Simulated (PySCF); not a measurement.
## A study: C8H6O, SMILES `c1ccc2occc2c1`

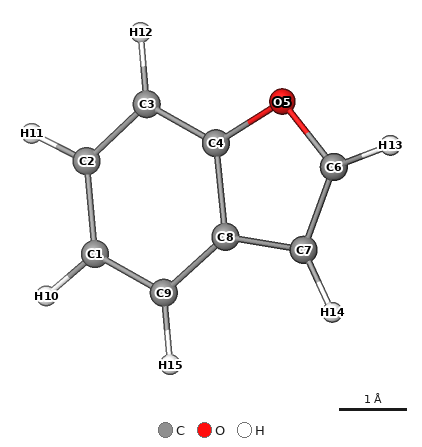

The molecule, with its atoms numbered as below. No frequency check shows the geometry to be a minimum.

Geometry (Å), atoms numbered from 1:

```
C1       2.1246    0.6867    0.0000
C2       2.0978   -0.7096    0.0000
C3       0.9077   -1.4086    0.0000
C4      -0.2609   -0.6629    0.0000
O5      -1.5349   -1.1206    0.0000
C6      -2.3327   -0.0270    0.0000
C7      -1.6293    1.1285    0.0000
C8      -0.2516    0.7471    0.0000
C9       0.9637    1.4282    0.0000
H10      3.0799    1.1906    0.0000
H11      3.0305   -1.2532    0.0000
H12      0.8788   -2.4865    0.0000
H13     -3.3900   -0.2109    0.0000
H14     -2.0241    2.1237    0.0000
H15      0.9878    2.5072    0.0000
```

Part 1: Bonding charge

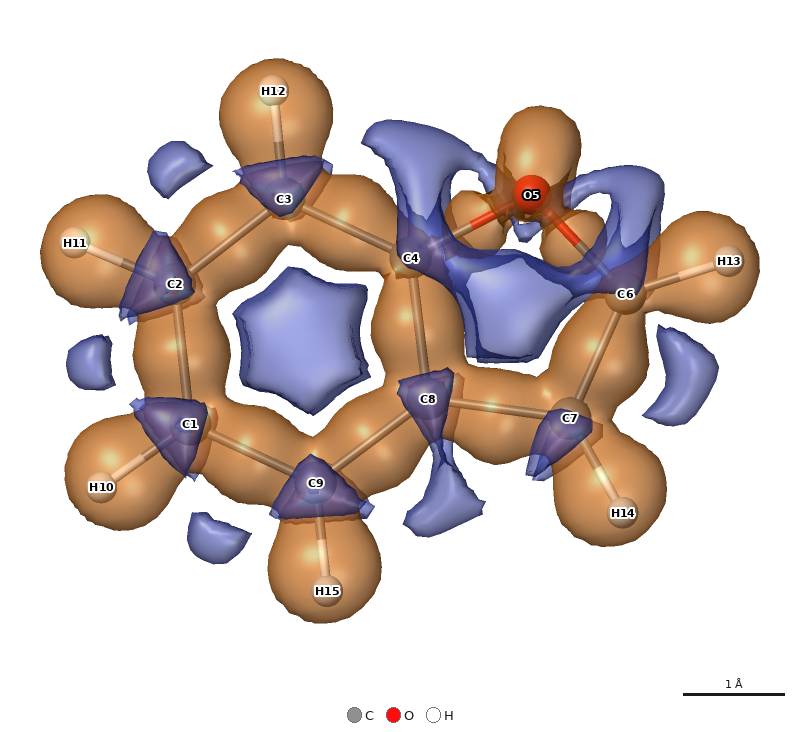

Deformation density (molecule less spherical, spin-averaged free atoms at the same positions), surfaces at ±0.07 e/Å³; orange: gain, blue: loss.

Level of theory: B3LYP/def2-SVPD (PySCF), at a geometry from GFN2-xTB.

How much density has each bond gained at its critical point, relative to the free atoms?

Answer. The five largest and four smallest: C6–H13: +0.78 e/Å³ at the bond critical point (bond length 1.07 Å). C7–H14: +0.72 e/Å³ at the bond critical point (bond length 1.07 Å). C2–H11: +0.72 e/Å³ at the bond critical point (bond length 1.08 Å). C3–H12: +0.72 e/Å³ at the bond critical point (bond length 1.08 Å). C1–H10: +0.72 e/Å³ at the bond critical point (bond length 1.08 Å). C8–C9: +0.61 e/Å³ at the bond critical point (bond length 1.39 Å). C7–C8: +0.54 e/Å³ at the bond critical point (bond length 1.43 Å). C4–O5: +0.16 e/Å³ at the bond critical point (bond length 1.35 Å). O5–C6: +0.15 e/Å³ at the bond critical point (bond length 1.35 Å). In all, 3.6 electrons gather in the regions of gain relative to the promolecule.

Where do the Hirshfeld charges lie?

Answer. The highest Hirshfeld charge is on C4 (+0.07 e), the lowest on O5 (−0.10 e).

```tsv
atom	charge (e)
C1	−0.05
C2	−0.04
C3	−0.05
C4	+0.07
O5	−0.10
C6	+0.03
C7	−0.08
C8	−0.02
C9	−0.04
H10	+0.04
H11	+0.04
H12	+0.05
H13	+0.06
H14	+0.05
H15	+0.04
```

Part 2: Bond critical points

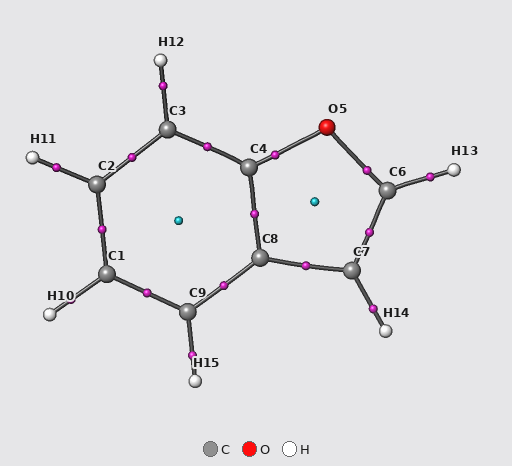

Molecular graph of the electron density (QTAIM): bond paths, bond critical points (magenta), ring points (cyan, if any); weak paths are dashed.

How many critical points of each kind are there, and does the count close?

Answer. 15 nuclei, 16 bond, 2 ring and 0 cage critical points: 15 − 16 + 2 − 0 = 1, as the Poincaré–Hopf relation requires.

What does the calculation give at each kind of bond critical point?

Answer.
| bond | length (Å) | ρ (a.u.) | ∇²ρ (a.u.) | ε | H (a.u.) |
| --- | --- | --- | --- | --- | --- |
| C6–C7 | 1.353 | 0.334 | −0.87 | 0.39 | −0.347 |
| C1–C9 | 1.378 | 0.318 | −0.82 | 0.24 | −0.310 |
| C2–C3 | 1.380 | 0.315 | −0.81 | 0.23 | −0.306 |
| C3–C4 | 1.386 | 0.313 | −0.82 | 0.24 | −0.305 |
| C4–C8 | 1.410 | 0.308 | −0.78 | 0.22 | −0.292 |
| C8–C9 | 1.393 | 0.307 | −0.78 | 0.18 | −0.292 |
| C1–C2 | 1.396 | 0.307 | −0.78 | 0.20 | −0.291 |
| C6–H13 | 1.073 | 0.293 | −1.19 | 0.05 | −0.332 |
| C7–H14 | 1.071 | 0.287 | −1.11 | 0.02 | −0.318 |
| C7–C8 | 1.430 | 0.287 | −0.69 | 0.14 | −0.257 |
| C4–O5 | 1.354 | 0.286 | −0.12 | 0.04 | −0.443 |
| O5–C6 | 1.354 | 0.285 | −0.07 | 0.07 | −0.442 |
| C2–H11 | 1.080 | 0.285 | −1.08 | 0.02 | −0.312 |
| C3–H12 | 1.078 | 0.285 | −1.09 | 0.01 | −0.313 |
| C1–H10 | 1.080 | 0.285 | −1.08 | 0.02 | −0.312 |
| C9–H15 | 1.079 | 0.285 | −1.08 | 0.01 | −0.312 |

What kind of interaction is O5–C6?

Answer. Shared-shell (covalent): ρ = 0.285, ∇²ρ = −0.07, H = −0.442 a.u.

Part 3: Local ionisation energy

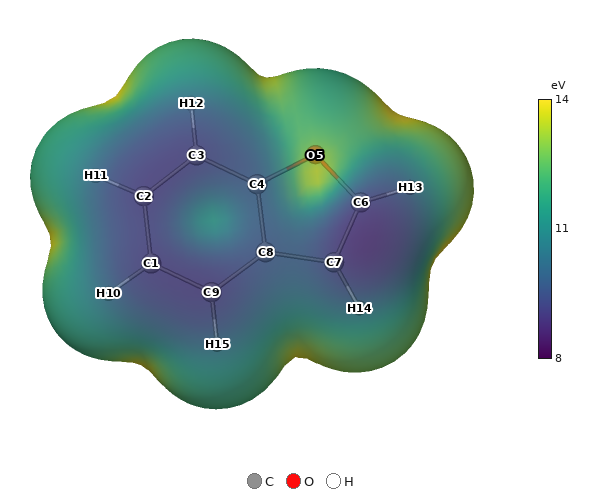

Average local ionisation energy on the surface of electron density 0.001 a.u.

Locate the minima of the map.

Answer. The lowest value is 8.7 eV, off the C6–C7 bond (2.2 Å from its atoms), and at like points elsewhere. Further minima include 9.0 eV, off the molecular plane, over C2 (2.0 Å), and at like points elsewhere. For comparison, the highest occupied orbital lies at −6.3 eV.

What volume does the surface enclose, and what is the dipole moment?

Answer. About 152 Å³; the dipole moment is 0.7 D.

Part 4: Removing or adding an electron

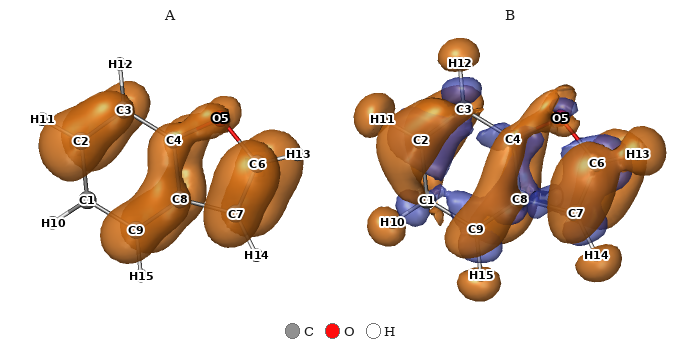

The Fukui function f⁻ from two separate SCF calculations and the density of the HOMO, at ±0.015 e/Å³ (orange positive, blue negative).

Level of theory: ωB97X/6-31+G* (PySCF), at a geometry from GFN2-xTB.

Which panel is which, and how good is the frozen-orbital picture?

Answer. B is f⁻ (it has negative regions), A the HOMO density. The HOMO lies on C6 (19 %), C2 (16 %) and C7 (15 %); f⁻ (Hirshfeld-condensed) is largest on C6 (0.15), C2 (0.12) and C7 (0.10); the vertical ionisation energy is 8.36 eV (the stability of the cation's solution wasn't checked). Relaxation shifts 23 % of the electron between atoms. The orbital energy is −8.55 eV.

The PySCF runs shown took 35 s and 2.2 min on 1 thread of Intel(R) Xeon(R) 6975P-C (Granite Rapids), on a shared host.
